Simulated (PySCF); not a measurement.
**B$_{2}$: geometry relaxation**

System: B$_{2}$, multiplicity 3.
Method: HF/6-311G**, UHF (PySCF 2.14.0).

The geometry comes from this level: GFN2-xTB. Figures and captions count atoms from 1; the log counts them from 0 in places.

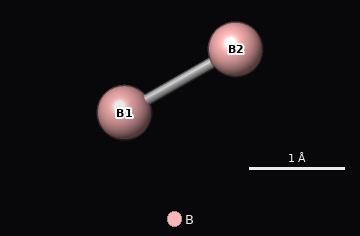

Figure 1. The starting structure (ball-and-stick view, seen at an oblique angle; atoms are numbered from 1 in the order of the input). Bond lengths as drawn: B–B 1.41 Å.

Input (input.py)
```python
from pyscf import gto
from pyscf.geomopt.geometric_solver import kernel as optimise

mol = gto.M(
    atom='B 0.000000 0.000000 0.000000; B 0.000000 0.000000 1.405120',
    spin=2,
    verbose=3,
    max_memory=1860,
    basis='6-311g**',
    charge=0,
)

calc0 = mol.UHF()
calc0.conv_tol = 1e-10
converged, mol_eq = optimise(calc0, maxsteps=60, convergence_set='GAU_TIGHT')
print('converged:', converged)
print(mol_eq.tostring())

calc0.reset(mol_eq)
mol = mol_eq
calc0.kernel()
if not calc0.converged:
    calc0 = calc0.newton().run(calc0.mo_coeff, calc0.mo_occ)
e_tot = calc0.e_tot
print(f'total energy: {e_tot:.8f} hartree')
```

Run on 1 thread of AMD EPYC (Zen 5), 16 GiB of memory available, shared host.

Launch command:
```bash
OMP_NUM_THREADS=1 python input.py
```

Log
```
#|     Arguments passed to driver run_optimizer():      |#
convergence_set           GAU_TIGHT
customengine              <pyscf.geomopt.geometric_solver.PySCFEngine object>
maxiter                   60
----------------------------------------------------------
Custom engine selected.
Bonds will be generated from interatomic distances less than 1.20 times sum of covalent radii
6 internal coordinates being used (instead of 6 Cartesians)
Internal coordinate system (atoms numbered from 1):
Distance 1-2
Translation-X 1-2
Translation-Y 1-2
Translation-Z 1-2
Rotation-A 1-2
Rotation-B 1-2
Rotation-C 1-2
<class 'geometric.internal.Distance'> : 1
<class 'geometric.internal.TranslationX'> : 1
<class 'geometric.internal.TranslationY'> : 1
<class 'geometric.internal.TranslationZ'> : 1
<class 'geometric.internal.RotationA'> : 1
<class 'geometric.internal.RotationB'> : 1
<class 'geometric.internal.RotationC'> : 1
> ===== Optimization Info: ====
> Job type: Energy minimization
> Maximum number of optimization cycles: 60
> Initial / maximum trust radius (Angstrom): 0.100 / 0.300
> Convergence Criteria:
> Will converge when all 5 criteria are reached:
>  |Delta-E| < 1.00e-06
>  RMS-Grad  < 1.00e-05
>  Max-Grad  < 1.50e-05
>  RMS-Disp  < 4.00e-05
>  Max-Disp  < 6.00e-05
> === End Optimization Info ===

Geometry optimization cycle 1
Cartesian coordinates (Angstrom)
 Atom        New coordinates             dX        dY        dZ
   B   0.000000   0.000000   0.000000    0.000000  0.000000  0.000000
   B   0.000000   0.000000   1.405120    0.000000  0.000000  0.000000

WARN: Mole.unit (angstrom) is changed to Bohr

WARN: HOMO -0.117659937689189 >= LUMO -0.11765993768919

converged SCF energy = -49.0601878765548  <S^2> = 2.0118416  2S+1 = 3.0078841
--------------- UHF_Scanner gradients ---------------
         x                y                z
0 B    -0.0000000000     0.0000000000     0.1539275248
1 B     0.0000000000    -0.0000000000    -0.1539275248
----------------------------------------------
cycle 1: E = -49.0601878766  dE = -49.0602  norm(grad) = 0.217686
Step    0 : Gradient = 1.539e-01/1.539e-01 (rms/max) Energy = -49.0601878766
Hessian Eigenvalues: 5.00000e-02 5.00000e-02 5.00000e-02 ... 5.00000e-02 5.00000e-02 4.47825e-01

Geometry optimization cycle 2
Cartesian coordinates (Angstrom)
 Atom        New coordinates             dX        dY        dZ
   B   0.000000  -0.000000  -0.090945    0.000000 -0.000000 -0.090945
   B  -0.000000   0.000000   1.496065   -0.000000  0.000000  0.090945
converged SCF energy = -49.0870964222011  <S^2> = 2.0114352  2S+1 = 3.0076138
--------------- UHF_Scanner gradients ---------------
         x                y                z
0 B    -0.0000000000     0.0000000000     0.0210690316
1 B     0.0000000000    -0.0000000000    -0.0210690316
----------------------------------------------
cycle 2: E = -49.0870964222  dE = -0.0269085  norm(grad) = 0.0297961
Step    1 : Displace = 9.095e-02/9.095e-02 (rms/max) Trust = 1.000e-01 (=) Grad = 2.107e-02/2.107e-02 (rms/max) E (change) = -49.0870964222 (-2.691e-02) Quality = 1.017
Hessian Eigenvalues: 5.00000e-02 5.00000e-02 5.00000e-02 ... 5.00000e-02 5.00000e-02 3.86528e-01

Geometry optimization cycle 3
Cartesian coordinates (Angstrom)
 Atom        New coordinates             dX        dY        dZ
   B   0.000000  -0.000000  -0.105367    0.000000 -0.000000 -0.014422
   B  -0.000000   0.000000   1.510487   -0.000000  0.000000  0.014422
converged SCF energy = -49.0879003575461  <S^2> = 2.0114206  2S+1 = 3.0076041
--------------- UHF_Scanner gradients ---------------
         x                y                z
0 B    -0.0000000000     0.0000000000     0.0087313541
1 B     0.0000000000    -0.0000000000    -0.0087313541
----------------------------------------------
cycle 3: E = -49.0879003575  dE = -0.000803935  norm(grad) = 0.012348
Step    2 : Displace = 1.442e-02/1.442e-02 (rms/max) Trust = 1.414e-01 (+) Grad = 8.731e-03/8.731e-03 (rms/max) E (change) = -49.0879003575 (-8.039e-04) Quality = 1.400
Hessian Eigenvalues: 5.00000e-02 5.00000e-02 5.00000e-02 ... 5.00000e-02 5.00000e-02 2.26344e-01

Geometry optimization cycle 4
Cartesian coordinates (Angstrom)
 Atom        New coordinates             dX        dY        dZ
   B   0.000000  -0.000000  -0.115574    0.000000 -0.000000 -0.010207
   B  -0.000000   0.000000   1.520694   -0.000000  0.000000  0.010207
converged SCF energy = -49.0880863324032  <S^2> = 2.0114267  2S+1 = 3.0076081
--------------- UHF_Scanner gradients ---------------
         x                y                z
0 B     0.0000000000     0.0000000000     0.0010480163
1 B    -0.0000000000    -0.0000000000    -0.0010480163
----------------------------------------------
cycle 4: E = -49.0880863324  dE = -0.000185975  norm(grad) = 0.00148212
Step    3 : Displace = 1.021e-02/1.021e-02 (rms/max) Trust = 2.000e-01 (+) Grad = 1.048e-03/1.048e-03 (rms/max) E (change) = -49.0880863324 (-1.860e-04) Quality = 1.104
Hessian Eigenvalues: 5.00000e-02 5.00000e-02 5.00000e-02 ... 5.00000e-02 5.00000e-02 1.99176e-01

Geometry optimization cycle 5
Cartesian coordinates (Angstrom)
 Atom        New coordinates             dX        dY        dZ
   B   0.000000  -0.000000  -0.116966   -0.000000 -0.000000 -0.001392
   B  -0.000000   0.000000   1.522086    0.000000  0.000000  0.001392
converged SCF energy = -49.0880892482181  <S^2> = 2.0114287  2S+1 = 3.0076095
--------------- UHF_Scanner gradients ---------------
         x                y                z
0 B    -0.0000000000    -0.0000000000     0.0000627020
1 B     0.0000000000     0.0000000000    -0.0000627020
----------------------------------------------
cycle 5: E = -49.0880892482  dE = -2.91581e-06  norm(grad) = 8.86741e-05
Step    4 : Displace = 1.392e-03/1.392e-03 (rms/max) Trust = 2.828e-01 (+) Grad = 6.270e-05/6.270e-05 (rms/max) E (change) = -49.0880892482 (-2.916e-06) Quality = 1.058
Hessian Eigenvalues: 5.00000e-02 5.00000e-02 5.00000e-02 ... 5.00000e-02 5.00000e-02 1.87260e-01

Geometry optimization cycle 6
Cartesian coordinates (Angstrom)
 Atom        New coordinates             dX        dY        dZ
   B   0.000000  -0.000000  -0.117055    0.000000  0.000000 -0.000089
   B  -0.000000   0.000000   1.522175   -0.000000 -0.000000  0.000089
converged SCF energy = -49.0880892587859  <S^2> = 2.0114292  2S+1 = 3.0076098
--------------- UHF_Scanner gradients ---------------
         x                y                z
0 B     0.0000000000     0.0000000000     0.0000003918
1 B    -0.0000000000    -0.0000000000    -0.0000003918
----------------------------------------------
cycle 6: E = -49.0880892588  dE = -1.05678e-08  norm(grad) = 5.54125e-07
Step    5 : Displace = 8.859e-05/8.859e-05 (rms/max) Trust = 3.000e-01 (+) Grad = 3.918e-07/3.918e-07 (rms/max) E (change) = -49.0880892588 (-1.057e-08) Quality = 1.007
Hessian Eigenvalues: 5.00000e-02 5.00000e-02 5.00000e-02 ... 5.00000e-02 5.00000e-02 1.86090e-01

Geometry optimization cycle 7
Cartesian coordinates (Angstrom)
 Atom        New coordinates             dX        dY        dZ
   B   0.000000  -0.000000  -0.117055   -0.000000 -0.000000 -0.000001
   B  -0.000000   0.000000   1.522175    0.000000  0.000000  0.000001
converged SCF energy = -49.0880892587968  <S^2> = 2.011429  2S+1 = 3.0076097
--------------- UHF_Scanner gradients ---------------
         x                y                z
0 B     0.0000000000    -0.0000000000     0.0000000530
1 B    -0.0000000000     0.0000000000    -0.0000000530
----------------------------------------------
cycle 7: E = -49.0880892588  dE = -1.08855e-11  norm(grad) = 7.49551e-08
```

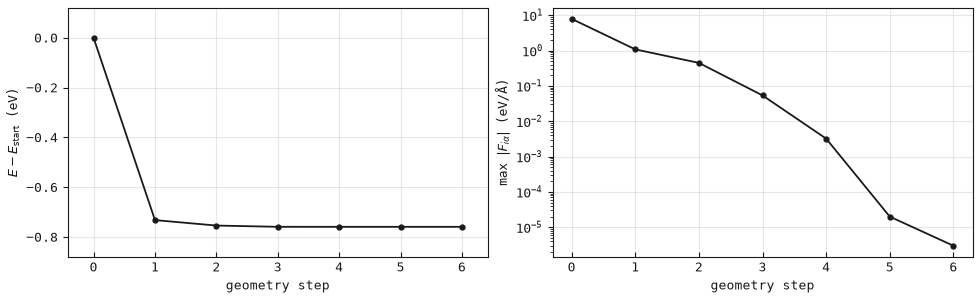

Figure 2. Progress of the relaxation, step by step (steps are counted from 0).

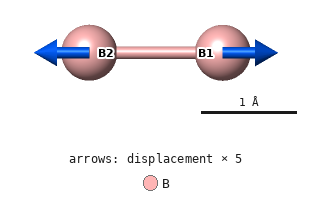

Figure 3. The starting structure with the displacements as blue arrows, magnified 5 times (ball-and-stick view, seen on its broad side). The two geometries are laid on each other by the best rigid fit. The largest moves after the best rigid fit, 0.12 Å, are those of B1 and B2. Among the contacts that change: B1–B2 1.405 → 1.639 Å. The energy falls by 0.759 eV in 6 geometry steps. The largest force component goes from 7.9 to under 0.0001 eV/Å. (Atoms are counted from 1 in the order of the input.)

```
Step    6 : Displace = 5.571e-07/5.571e-07 (rms/max) Trust = 3.000e-01 (=) Grad = 5.300e-08/5.300e-08 (rms/max) E (change) = -49.0880892588 (-1.089e-11) Quality = 26.389
Hessian Eigenvalues: 5.00000e-02 5.00000e-02 5.00000e-02 ... 5.00000e-02 5.00000e-02 1.86090e-01
Converged! =D

converged: True
B           0.00000000       -0.00000000       -0.11705546
B          -0.00000000        0.00000000        1.52217546

WARN: HOMO -0.0747392513198445 >= LUMO -0.0747392513198668

converged SCF energy = -49.0880892587902  <S^2> = 2.0114289  2S+1 = 3.0076096
total energy: -49.08808926 hartree
```

Trajectory as extended XYZ (Å, eV, eV/Å), 7 frames, from step=0 to step=6
```
2
Properties=species:S:1:pos:R:3:forces:R:3 step=0 energy=-1334.99572
B     0.0000    0.0000    0.0000    0.0000   0.0000  -7.9153
B     0.0000    0.0000    1.4051    0.0000   0.0000   7.9153
2
Properties=species:S:1:pos:R:3:forces:R:3 step=1 energy=-1335.72794
B     0.0000    0.0000   -0.0909    0.0000   0.0000  -1.0834
B     0.0000    0.0000    1.4961    0.0000   0.0000   1.0834
2
Properties=species:S:1:pos:R:3:forces:R:3 step=2 energy=-1335.74982
B     0.0000    0.0000   -0.1054    0.0000   0.0000  -0.4490
B     0.0000    0.0000    1.5105    0.0000   0.0000   0.4490
2
Properties=species:S:1:pos:R:3:forces:R:3 step=3 energy=-1335.75488
B     0.0000    0.0000   -0.1156    0.0000   0.0000  -0.0539
B     0.0000    0.0000    1.5207    0.0000   0.0000   0.0539
2
Properties=species:S:1:pos:R:3:forces:R:3 step=4 energy=-1335.75496
B     0.0000    0.0000   -0.1170    0.0000   0.0000  -0.0032
B     0.0000    0.0000    1.5221    0.0000   0.0000   0.0032
2
Properties=species:S:1:pos:R:3:forces:R:3 step=5 energy=-1335.75496
B     0.0000    0.0000   -0.1171    0.0000   0.0000   0.0000
B     0.0000    0.0000    1.5222    0.0000   0.0000   0.0000
2
Properties=species:S:1:pos:R:3:forces:R:3 step=6 energy=-1335.75496
B     0.0000    0.0000   -0.1171    0.0000   0.0000   0.0000
B     0.0000    0.0000    1.5222    0.0000   0.0000   0.0000
```

Summary

| quantity | value |
| --- | --- |
| outcome | converged |
| total energy | −49.088089 hartree |
| basis functions | 36 |
| ⟨S²⟩ | 2.011 |
| dipole moment | 0.00 D |
| wall time | 1.3 s |
| peak memory | 0.14 GiB |
